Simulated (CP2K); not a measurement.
# Trifluoromethylethylene: bond lengths and angles

Trifluoromethylethylene (C₃H₃F₃), its geometry optimised with PBE in CP2K. Hydrogen atoms carry no label.

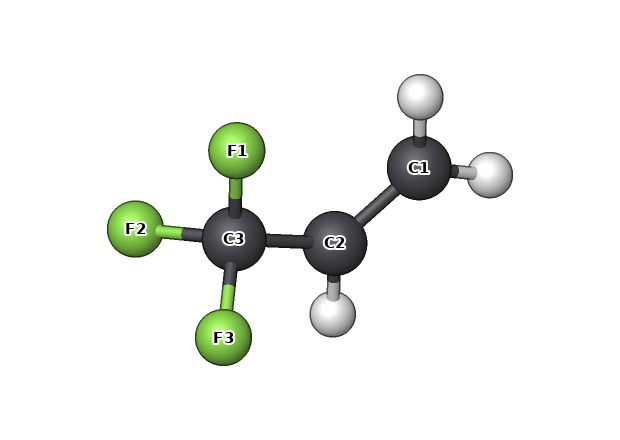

The atoms other than hydrogen don't lie in one plane. Among the bonds without hydrogen the shortest is a C–C bond with 1.333 Å, the longest a C–C bond with 1.496 Å. The four neighbours of C3 form a tetrahedron. As a rule a carbon–carbon single bond measures about 1.54 Å, a double bond 1.34 Å and a triple bond 1.20 Å, so the lengths tell the bonds apart.

```
 bond  length (Å)
C1–C2       1.333
C2–C3       1.496
C3–F1       1.366
C3–F2       1.370
C3–F3       1.374
```

| angle | degrees |
| --- | --- |
| C1–C2–C3 | 124.0 |
| C2–C3–F1 | 113.8 |
| C2–C3–F2 | 110.9 |
| C2–C3–F3 | 111.4 |
| F1–C3–F2 | 107.1 |
| F1–C3–F3 | 107.5 |
| F2–C3–F3 | 105.7 |

The run (CP2K, relaxation, PBE, C3H3F3, 9 atoms, basis TZV2P-MOLOPT) took 12 min on 2 threads of Arm Neoverse V1, shared host.
